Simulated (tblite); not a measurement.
Run report: C2H8OP2Si2, geometry relaxation (part 1 of 4)

- system: C2H8OP2Si2
- method: GFN2-xTB geometry optimisation, gas phase (tblite 0.8.0)

It belongs to a series of runs on one base structure; here: H on Si replaced by COCH3.

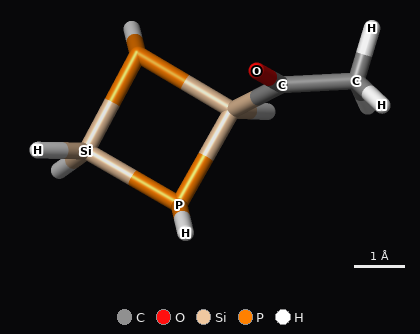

The starting structure (stick view, seen at a tilt). Bond lengths as drawn: C–C 1.51 Å, C–H 1.11 to 1.12 Å, C–O 1.23 Å, C–Si 1.83 Å, H–P 1.45 to 1.48 Å, H–Si 1.45 to 1.48 Å and P–Si 2.19 to 2.22 Å.

**Input**
```
{"job": {"kind": "relax", "xc": "GFN2-xTB", "basis": "xTB"}, "charge": 0, "multiplicity": 1}
C      2.824000    -0.565600     0.078300
C      1.404400    -0.596800     0.597400
O      1.122100    -1.264500     1.590300
Si     0.161300     0.398400    -0.301500
P     -1.432700    -0.820300    -1.225200
Si    -2.884100     0.334800    -0.053200
P     -1.294800     1.452600     1.009500
H      2.787300    -0.092100    -0.939100
H      3.240900    -1.597100     0.026200
H      3.464200     0.000300     0.782000
H      0.693300     1.334600    -1.270000
H     -1.362000    -2.239300    -0.936700
H     -3.696800    -0.450700     0.905400
H     -3.650600     1.235400    -0.925900
H     -1.380900     2.878300     0.640700
```

The first line tells a small driver script what to run in tblite; the rest is the geometry in Å.

Launched with:
```bash
OMP_NUM_THREADS=1 python <driver script> task.json out
```

**Output**
```
step      E/eV     max force
  0    -567.61770    3.128
  1    -567.87210    2.259
  2    -568.01672    1.268
  3    -568.07683    0.946
  4    -568.19966    0.877
  5    -568.23634    0.674
  6    -568.26684    0.625
  7    -568.29934    0.539
  8    -568.32892    0.618
  9    -568.34992    0.409
 10    -568.36160    0.218
 11    -568.36679    0.173
 12    -568.37187    0.254
 13    -568.37720    0.309
 14    -568.38185    0.257
 15    -568.38553    0.173
 16    -568.38873    0.145
 17    -568.39166    0.142
 18    -568.39402    0.128
 19    -568.39582    0.105
 20    -568.39751    0.116
 21    -568.39932    0.122
 22    -568.40121    0.122
 23    -568.40288    0.111
 24    -568.40397    0.088
 25    -568.40455    0.051
 26    -568.40494    0.047
 27    -568.40532    0.058
 28    -568.40579    0.077
 29    -568.40642    0.094
 30    -568.40719    0.083
 31    -568.40797    0.069
 32    -568.40864    0.081
 33    -568.40925    0.083
 34    -568.40994    0.075
 35    -568.41082    0.092
 36    -568.41193    0.118
 37    -568.41321    0.111
 38    -568.41447    0.091
 39    -568.41551    0.088
 40    -568.41633    0.077
 41    -568.41714    0.081
 42    -568.41803    0.078
 43    -568.41893    0.073
 44    -568.41983    0.077
 45    -568.42078    0.094
 46    -568.42187    0.110
 47    -568.42314    0.086
 48    -568.42419    0.207
 49    -568.42524    0.067
 50    -568.42593    0.055
 51    -568.42645    0.051
 52    -568.42679    0.054
 53    -568.42720    0.056
 54    -568.42765    0.055
 55    -568.42834    0.079
 56    -568.42933    0.103
 57    -568.43052    0.133
 58    -568.43153    0.114
 59    -568.43229    0.083
 60    -568.43301    0.096
 61    -568.43394    0.128
 62    -568.43543    0.121
 63    -568.43925    0.128
 64    -568.44139    0.119
 65    -568.44030    0.307
 66    -568.44496    0.084
 67    -568.44608    0.060
 68    -568.44749    0.113
 69    -568.44817    0.075
 70    -568.44888    0.063
 71    -568.44956    0.059
 72    -568.44995    0.069
 73    -568.45040    0.065
 74    -568.45083    0.072
 75    -568.45117    0.044
 76    -568.45136    0.030
 77    -568.45150    0.037
 78    -568.45162    0.041
 79    -568.45176    0.037
 80    -568.45194    0.047
 81    -568.45215    0.042
 82    -568.45233    0.036
 83    -568.45247    0.036
 84    -568.45264    0.049
 85    -568.45287    0.053
 86    -568.45309    0.042
 87    -568.45325    0.035
 88    -568.45336    0.034
 89    -568.45348    0.028
 90    -568.45366    0.036
 91    -568.45383    0.027
 92    -568.45392    0.021
 93    -568.45396    0.019
 94    -568.45401    0.018
 95    -568.45410    0.024
 96    -568.45434    0.034
 97    -568.45459    0.031
 98    -568.45479    0.018
 99    -568.45489    0.020
100    -568.45496    0.026
101    -568.45505    0.023
102    -568.45517    0.024
103    -568.45531    0.029
104    -568.45545    0.050
105    -568.45561    0.035
106    -568.45580    0.041
107    -568.45594    0.020
108    -568.45598    0.018
109    -568.45603    0.018
110    -568.45614    0.028
111    -568.45629    0.043
112    -568.45657    0.053
113    -568.45689    0.045
114    -568.45715    0.029
115    -568.45729    0.023
116    -568.45741    0.027
117    -568.45758    0.027
118    -568.45784    0.034
119    -568.45823    0.051
120    -568.45861    0.056
121    -568.45905    0.097
122    -568.45953    0.047
123    -568.46011    0.049
124    -568.46037    0.047
125    -568.46078    0.077
126    -568.46109    0.066
127    -568.46143    0.056
128    -568.46201    0.068
129    -568.46261    0.082
130    -568.46345    0.089
131    -568.46438    0.070
132    -568.46526    0.059
133    -568.46517    0.087
134    -568.46596    0.077
135    -568.46612    0.070
136    -568.46657    0.036
137    -568.46709    0.059
138    -568.46764    0.056
139    -568.46833    0.087
140    -568.46858    0.063
141    -568.46887    0.060
142    -568.46914    0.071
143    -568.46937    0.077
144    -568.46966    0.042
145    -568.46987    0.017
146    -568.46998    0.013
147    -568.47002    0.013
148    -568.47005    0.015
149    -568.47009    0.020
150    -568.47015    0.020
151    -568.47024    0.023
152    -568.47030    0.021
153    -568.47033    0.012
154    -568.47035    0.006
```

**Trajectory as extended XYZ (Å, eV, eV/Å), 53 of the 155 frames kept, from step=0 to step=154**
```
15
Properties=species:S:1:pos:R:3:forces:R:3 step=0 energy=-567.61770
C     2.8240   -0.5656    0.0783    0.0270  -0.0610  -0.7040
C     1.4044   -0.5968    0.5974    1.6260  -1.5560   2.1720
O     1.1221   -1.2645    1.5903   -0.0060   0.7040  -1.1140
Si    0.1613    0.3984   -0.3015   -1.0970   0.8900  -0.4630
P    -1.4327   -0.8203   -1.2252    0.0540  -1.6230  -1.5180
Si   -2.8841    0.3348   -0.0532   -0.8730   0.0530   0.5030
P    -1.2948    1.4526    1.0095   -0.0120   1.6190   1.1020
H     2.7873   -0.0921   -0.9391    0.4770  -0.4540   1.0090
H     3.2409   -1.5971    0.0262   -0.3100   0.7310  -0.0260
H     3.4642    0.0003    0.7820   -0.4090  -0.1780  -0.5100
H     0.6933    1.3346   -1.2700    0.2720   0.0520  -0.3980
H    -1.3620   -2.2393   -0.9367   -0.0260   1.2740   0.2580
H    -3.6968   -0.4507    0.9054    0.1580   0.2660  -0.2340
H    -3.6506    1.2354   -0.9259   -0.0150  -0.2520  -0.0310
H    -1.3809    2.8783    0.6407    0.1350  -1.4640  -0.0450
15
Properties=species:S:1:pos:R:3:forces:R:3 step=3 energy=-568.07683
C     2.8320   -0.5728    0.0679   -0.1550  -0.0120   0.1510
C     1.4521   -0.6134    0.6325   -0.5570   0.1540   0.1090
O     1.1160   -1.2689    1.5900    0.1940   0.0170  -0.1280
Si    0.1232    0.4236   -0.3074   -0.1080  -0.0260   0.1680
P    -1.4397   -0.8683   -1.3004   -0.2590   0.5360  -0.7350
Si   -2.9020    0.3378   -0.0366    0.4570   0.0400  -0.0540
P    -1.2997    1.5092    1.0654   -0.1080  -0.4020   0.6380
H     2.8093   -0.1065   -0.9072    0.2100   0.0190  -0.0780
H     3.2334   -1.5732    0.0218    0.1860  -0.2750  -0.0800
H     3.4480   -0.0058    0.7570    0.1460   0.1570  -0.0060
H     0.7071    1.3376   -1.2924    0.0660  -0.0880  -0.1490
H    -1.3613   -2.1887   -0.9145    0.0590   0.1630   0.5510
H    -3.6943   -0.4416    0.8996   -0.0890   0.0040   0.0670
H    -3.6532    1.2227   -0.9287   -0.0560  -0.1560  -0.0330
H    -1.3753    2.8163    0.6310    0.0110  -0.1300  -0.4220
15
Properties=species:S:1:pos:R:3:forces:R:3 step=6 energy=-568.26684
C     2.8221   -0.5803    0.0786    0.0560   0.1110  -0.0800
C     1.4254   -0.5986    0.6431    0.1160  -0.2010  -0.1750
O     1.1265   -1.2797    1.5934   -0.1070   0.1500  -0.0650
Si    0.0844    0.4391   -0.2961    0.0120  -0.0210  -0.0900
P    -1.4718   -0.8362   -1.4283    0.1260   0.1270   0.3420
Si   -2.8614    0.3402   -0.0334   -0.0630  -0.1120  -0.0500
P    -1.3135    1.4923    1.1766    0.0930  -0.1770  -0.2180
H     2.8475   -0.1134   -0.8996   -0.0610  -0.0130  -0.0780
H     3.2456   -1.5845    0.0133   -0.1320   0.0890   0.1310
H     3.4552    0.0085    0.7421   -0.0270  -0.0550   0.0750
H     0.7193    1.3215   -1.3168   -0.1390  -0.1870   0.2340
H    -1.3552   -2.1106   -0.8310   -0.0330   0.6160   0.1010
H    -3.6985   -0.4313    0.8980    0.1170   0.0640  -0.1470
H    -3.6594    1.1918   -0.9302    0.0610  -0.0760   0.1180
H    -1.3706    2.7492    0.5684   -0.0190  -0.3140  -0.0990
15
Properties=species:S:1:pos:R:3:forces:R:3 step=9 energy=-568.34992
C     2.8217   -0.5704    0.0716    0.1580  -0.0450   0.1120
C     1.4228   -0.6127    0.6151   -0.1440  -0.0220   0.1930
O     1.1156   -1.2656    1.5871    0.0530   0.1730  -0.3090
Si    0.0712    0.4356   -0.2982    0.1920  -0.2920   0.2120
P    -1.4685   -0.7884   -1.4412    0.0550   0.1450  -0.0420
Si   -2.8464    0.3263   -0.0407   -0.0530   0.0830   0.0160
P    -1.3055    1.4475    1.1949    0.0380   0.1040  -0.2400
H     2.8562   -0.1171   -0.9112   -0.0370   0.0220  -0.0550
H     3.2335   -1.5798    0.0294   -0.0280   0.0590   0.0380
H     3.4571    0.0102    0.7503   -0.1940  -0.0980  -0.0850
H     0.7055    1.2882   -1.2956    0.0880   0.2060  -0.1370
H    -1.3562   -1.9837   -0.7672    0.0150  -0.0100   0.1960
H    -3.6851   -0.4209    0.8775   -0.0750  -0.1970   0.0710
H    -3.6545    1.1674   -0.9138   -0.0650   0.1380  -0.0310
H    -1.3719    2.6714    0.5202   -0.0020  -0.2650   0.0600
15
Properties=species:S:1:pos:R:3:forces:R:3 step=12 energy=-568.37187
C     2.8244   -0.5707    0.0706   -0.0780  -0.0270  -0.0670
C     1.4239   -0.6107    0.6099    0.1170   0.0480  -0.0420
O     1.1111   -1.2592    1.5761   -0.0350  -0.1260   0.1240
Si    0.0867    0.4192   -0.2916    0.0350   0.1700  -0.1850
P    -1.4611   -0.7686   -1.4437    0.0090  -0.0830   0.0330
Si   -2.8519    0.3301   -0.0401   -0.1060   0.0240   0.0150
P    -1.2990    1.4359    1.1820    0.0260  -0.1420   0.0740
H     2.8549   -0.1179   -0.9156    0.0050  -0.0250   0.0310
H     3.2298   -1.5777    0.0374    0.0520  -0.0740  -0.0040
H     3.4447    0.0069    0.7510    0.0030   0.0660   0.0480
H     0.7073    1.2954   -1.2964    0.0220   0.0700   0.0270
H    -1.3559   -1.9495   -0.7344   -0.0050   0.0270   0.0770
H    -3.6868   -0.4370    0.8767    0.0050  -0.1120  -0.0230
H    -3.6599    1.1760   -0.9118   -0.0590   0.1140   0.0060
H    -1.3724    2.6358    0.5080    0.0080   0.0710  -0.1130
15
Properties=species:S:1:pos:R:3:forces:R:3 step=15 energy=-568.38553
C     2.8239   -0.5773    0.0675    0.0700  -0.0060   0.0680
C     1.4308   -0.6081    0.6115   -0.1240  -0.1200   0.0040
O     1.1074   -1.2646    1.5723    0.0280   0.0340  -0.0500
Si    0.1046    0.4264   -0.3076   -0.1100   0.0840  -0.0340
P    -1.4562   -0.7647   -1.4427   -0.0880  -0.0320   0.1060
Si   -2.8715    0.3372   -0.0382    0.0150  -0.0630  -0.0580
P    -1.2909    1.4144    1.1787   -0.0210   0.0530  -0.0340
H     2.8549   -0.1219   -0.9164    0.0170  -0.0460  -0.0010
H     3.2347   -1.5844    0.0425    0.0370   0.0060  -0.0090
H     3.4314    0.0110    0.7538    0.0460   0.0140  -0.0150
H     0.7159    1.3182   -1.2985    0.0560   0.0830  -0.0090
H    -1.3557   -1.9220   -0.6943    0.0090   0.0110   0.0420
H    -3.6885   -0.4694    0.8726    0.0500  -0.0040  -0.1190
H    -3.6741    1.2017   -0.9087   -0.0020   0.0090   0.1010
H    -1.3711    2.6116    0.4856    0.0160  -0.0220   0.0090
15
Properties=species:S:1:pos:R:3:forces:R:3 step=18 energy=-568.39402
C     2.8275   -0.5821    0.0716   -0.0320   0.0020   0.0000
C     1.4241   -0.6171    0.6049    0.0110   0.0390  -0.0820
O     1.1049   -1.2682    1.5689   -0.0660   0.0160  -0.0550
Si    0.1029    0.4418   -0.3229    0.0500  -0.0990   0.0640
P    -1.4655   -0.7661   -1.4327   -0.0200  -0.0100  -0.0610
Si   -2.8803    0.3346   -0.0440    0.0720   0.0280   0.0090
P    -1.2900    1.4056    1.1751   -0.0630   0.0680  -0.0330
H     2.8586   -0.1322   -0.9155    0.0240  -0.0380   0.0030
H     3.2438   -1.5881    0.0454    0.0150   0.0460   0.0340
H     3.4303    0.0164    0.7547    0.0030  -0.0320  -0.0210
H     0.7288    1.3432   -1.3000    0.0130   0.0250   0.0180
H    -1.3540   -1.9011   -0.6584    0.0180  -0.0490   0.0700
H    -3.6834   -0.4917    0.8531   -0.0150  -0.0300  -0.0540
H    -3.6839    1.2191   -0.8918   -0.0030  -0.0050   0.0790
H    -1.3683    2.5936    0.4698   -0.0080   0.0380   0.0280
15
Properties=species:S:1:pos:R:3:forces:R:3 step=21 energy=-568.39932
C     2.8274   -0.5845    0.0735    0.0110  -0.0010  -0.0520
C     1.4212   -0.6199    0.5935    0.0420   0.0390   0.0220
O     1.0941   -1.2675    1.5572   -0.0650  -0.0280  -0.0340
Si    0.1060    0.4414   -0.3273   -0.0350   0.0390  -0.0660
P    -1.4718   -0.7737   -1.4292    0.0940  -0.0710  -0.0210
Si   -2.8774    0.3358   -0.0462   -0.0090  -0.0010   0.0290
P    -1.2967    1.4105    1.1672    0.0590  -0.0210   0.0510
H     2.8637   -0.1433   -0.9157    0.0250   0.0080  -0.0480
H     3.2519   -1.5852    0.0521    0.0030  -0.0390   0.0470
H     3.4308    0.0156    0.7529   -0.0170   0.0130   0.0160
H     0.7373    1.3611   -1.2958   -0.0500  -0.0700   0.0860
H    -1.3509   -1.8999   -0.6328   -0.0030   0.0390   0.0020
H    -3.6816   -0.5088    0.8322   -0.0120  -0.0180  -0.0240
H    -3.6903    1.2300   -0.8696   -0.0200   0.0100   0.0220
H    -1.3681    2.5963    0.4662   -0.0240   0.1020  -0.0300
15
Properties=species:S:1:pos:R:3:forces:R:3 step=24 energy=-568.40397
C     2.8298   -0.5874    0.0703    0.0240  -0.0120   0.0190
C     1.4211   -0.6171    0.5831   -0.0490  -0.0050   0.0160
O     1.0750   -1.2695    1.5383    0.0300  -0.0240  -0.0450
Si    0.1051    0.4423   -0.3361   -0.0550   0.0310   0.0260
P    -1.4660   -0.7866   -1.4297    0.0270   0.0170   0.0280
Si   -2.8740    0.3363   -0.0458    0.0020  -0.0310  -0.0270
P    -1.2947    1.4149    1.1638    0.0720   0.0490  -0.0100
H     2.8728   -0.1537   -0.9228    0.0240  -0.0080  -0.0100
H     3.2593   -1.5867    0.0661   -0.0240  -0.0390   0.0170
H     3.4276    0.0163    0.7523   -0.0230   0.0400  -0.0100
H     0.7398    1.3707   -1.2818   -0.0090   0.0030  -0.0240
H    -1.3476   -1.8901   -0.6027    0.0080   0.0090  -0.0010
H    -3.6817   -0.5294    0.8079   -0.0030  -0.0120   0.0080
H    -3.6995    1.2416   -0.8439   -0.0060  -0.0010  -0.0130
H    -1.3716    2.6063    0.4591   -0.0180  -0.0180   0.0250
15
Properties=species:S:1:pos:R:3:forces:R:3 step=27 energy=-568.40532
C     2.8311   -0.5891    0.0704   -0.0280   0.0030  -0.0020
C     1.4183   -0.6159    0.5801    0.0210  -0.0050  -0.0350
O     1.0726   -1.2743    1.5305   -0.0020  -0.0340  -0.0100
Si    0.1009    0.4466   -0.3361    0.0550   0.0120   0.0130
P    -1.4617   -0.7882   -1.4281   -0.0070   0.0180   0.0050
Si   -2.8725    0.3340   -0.0475    0.0120   0.0130   0.0190
P    -1.2882    1.4198    1.1637   -0.0420  -0.0070   0.0110
H     2.8780   -0.1579   -0.9247    0.0140  -0.0310   0.0150
H     3.2580   -1.5908    0.0719   -0.0280   0.0140   0.0230
H     3.4242    0.0210    0.7511   -0.0200   0.0130  -0.0110
H     0.7388    1.3727   -1.2810   -0.0080   0.0080  -0.0330
H    -1.3457   -1.8865   -0.5952    0.0160  -0.0060   0.0050
H    -3.6818   -0.5353    0.8029    0.0130   0.0020   0.0040
H    -3.7019    1.2437   -0.8392    0.0150  -0.0180  -0.0050
H    -1.3746    2.6082    0.4591   -0.0110   0.0170   0.0020
15
Properties=species:S:1:pos:R:3:forces:R:3 step=30 energy=-568.40719
C     2.8289   -0.5913    0.0713    0.0170   0.0090  -0.0250
C     1.4159   -0.6170    0.5710    0.0130  -0.0290   0.0420
O     1.0688   -1.2890    1.5120   -0.0440  -0.0220  -0.0150
Si    0.1047    0.4563   -0.3325    0.0090   0.0320  -0.0560
P    -1.4553   -0.7873   -1.4220    0.0190  -0.0130   0.0180
Si   -2.8673    0.3326   -0.0461   -0.0180   0.0230   0.0440
P    -1.2864    1.4290    1.1645   -0.0670  -0.0380   0.0300
H     2.8894   -0.1714   -0.9261   -0.0190  -0.0110  -0.0520
H     3.2496   -1.5946    0.0869    0.0290   0.0120   0.0380
H     3.4140    0.0318    0.7466    0.0010  -0.0140   0.0200
H     0.7353    1.3782   -1.2880   -0.0050  -0.0020  -0.0110
H    -1.3385   -1.8852   -0.5852    0.0160   0.0300  -0.0200
H    -3.6790   -0.5439    0.7964    0.0290   0.0210   0.0080
H    -3.7019    1.2425   -0.8331    0.0250  -0.0210  -0.0070
H    -1.3825    2.6173    0.4624   -0.0040   0.0230  -0.0150
```

The GFN2-xTB geometry optimisation behind this (15 atoms in its input) took 1.5 s of wall time on one thread of Arm Neoverse V1, with a peak memory of 0.17 GiB. The host was shared, so the time is rough.
